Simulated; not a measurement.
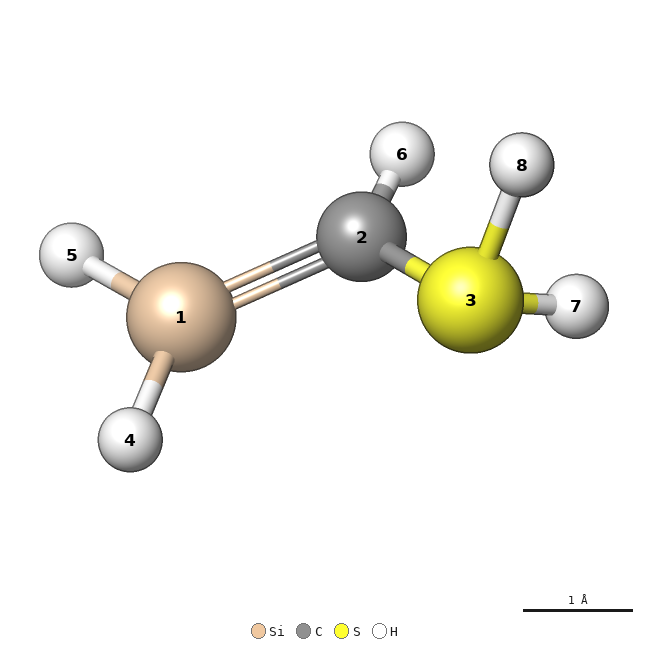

Figure made from data computed with an electronic-structure code.

The view is orthographic, and the bar gives the scale. Charge +1, singlet. Geometry: atoms displaced at random (about 0.13 Å) from a stationary point of GFN2-xTB.

Give an XYZ file in the frame of the picture: x to the right, y up, z towards the viewer, origin at the mean of the atomic positions.

```xyz
8
CH5SSi
Si  -1.45  -0.42  -0.45
C    0.20   0.32  -0.26
S    1.21  -0.26   0.94
H   -1.92  -1.55   0.41
H   -2.46   0.15  -1.55
H    0.58   1.08  -0.82
H    2.18  -0.32   0.28
H    1.68   0.98   1.46
```

Run time: the CCSD(T)/def2-TZVPP run behind this (8 atoms in its input) took 96 s of wall time on 4 threads (processor not recorded). The program was a development build.
